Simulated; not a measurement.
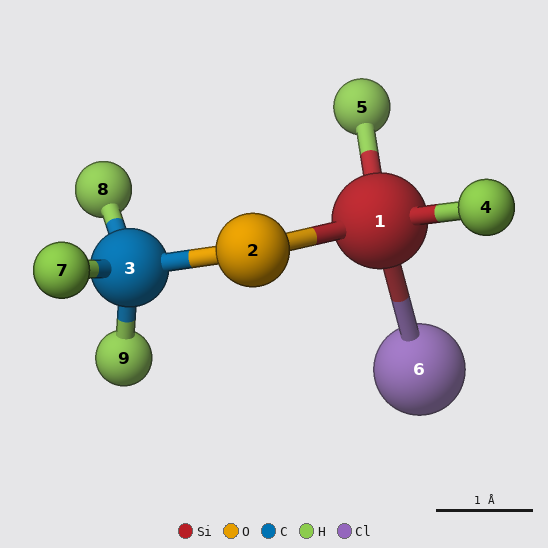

Computed geometry: PBE0-D4/def2-TZVP optimisation.

> What is the geometry at O2?

O2 has 2 neighbours (Si1 at 1.63, C3 at 1.41 Å); the arrangement is bent.

> What is the geometry at Si1?

Si1 has 4 neighbours (O2 at 1.63, H4 at 1.47, H5 at 1.48, Cl6 at 2.06 Å); the arrangement is tetrahedral.

> What is the geometry at C3?

C3 has 4 neighbours (O2 at 1.41, H7 at 1.09, H8 at 1.10, H9 at 1.09 Å); the arrangement is tetrahedral.

> What is the dihedral angle Cl6–Si1–O2–C3?

62° in size, that is gauche.

Timing: the PBE0-D4/def2-TZVP run behind this (9 atoms in its input) needed 64 s of wall time on 4 threads of Arm Neoverse V2. The host was shared with other jobs. The program was a development build.
